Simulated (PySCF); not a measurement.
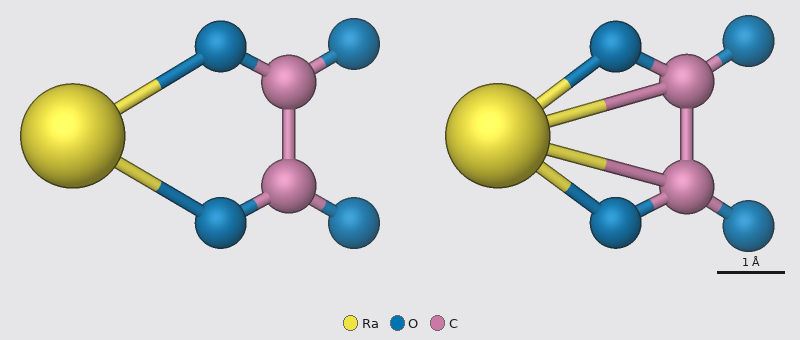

Two geometries of RaC2O4, drawn at one scale. One is the start of a relaxation, the other its converged end. Style: ball-and-stick. Shown at a tilt.

Method: PySCF 2.14.0, RKS PBE0, Ra CRENBL with ECP78, O def2-SVP, C def2-SVP; non-relativistic Hamiltonian with scalar-relativistic core potentials; density fitting. Settings: symmetry kept (C2v).

> Which one is relaxed?

The right one is the relaxed one. The Ra atom moves most after the best rigid fit: 0.42 Å. Largest moves by element: Ra 0.42 Å, O 0.10 Å, C 0.04 Å. Near-neighbour distances that change, for instance: C–Ra 3.730 → 3.289 Å, O–Ra 2.830 → 2.393 Å, C–O 1.275 → 1.314 Å, C–O 1.239 → 1.203 Å. Bond angles that change, for instance: O–Ra–O 56.1° → 67.4°, Ra–O–C 126.4° → 122.3°, C–C–O 117.4° → 120.0°. The energy falls by 1.533 eV in 7 geometry steps. Largest force component: 4.2 eV/Å at the start, 0.007 eV/Å at the end.

The PySCF run behind this (7 atoms in its input) took 37 s of wall time on 2 threads of Arm Neoverse V1. The host was shared, so the time is rough.
